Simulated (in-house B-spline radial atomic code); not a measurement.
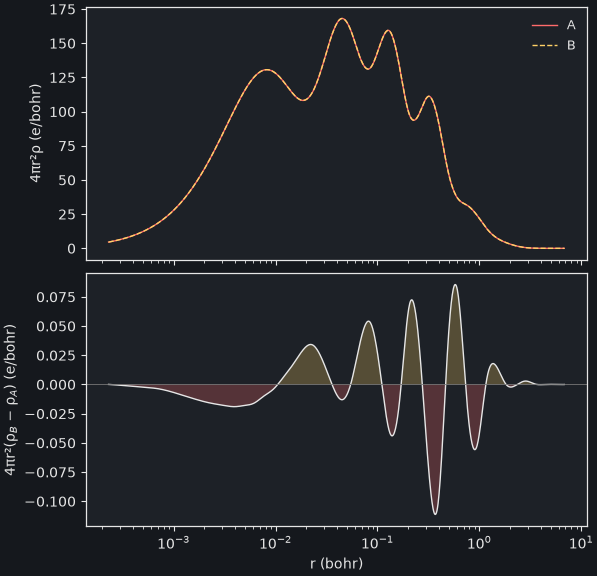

The francium ion Fr⁵⁺ in [Xe] 4f14 5d10 6s2 6p2 (high spin) was computed by two methods: B3LYP; HSE06. Both runs are scalar-relativistic, spin-polarised and spherical. Computed with an in-house B-spline radial code.

The plot shows both radial densities and the radial density of run B less that of run A; on the logarithmic r axis, areas aren't charges.

A is HSE06 and B is B3LYP.

> Where does the charge move between the methods?

B holds 0.031 electrons more than A where the difference is positive (most at r = 0.58 bohr) and as many fewer where it is negative (most at r = 0.37 bohr), out of 82 electrons.

Timing: of two timed runs behind this, the shorter took 1.2 s of wall time and the longer 4.3 s, on one thread (processor not recorded).
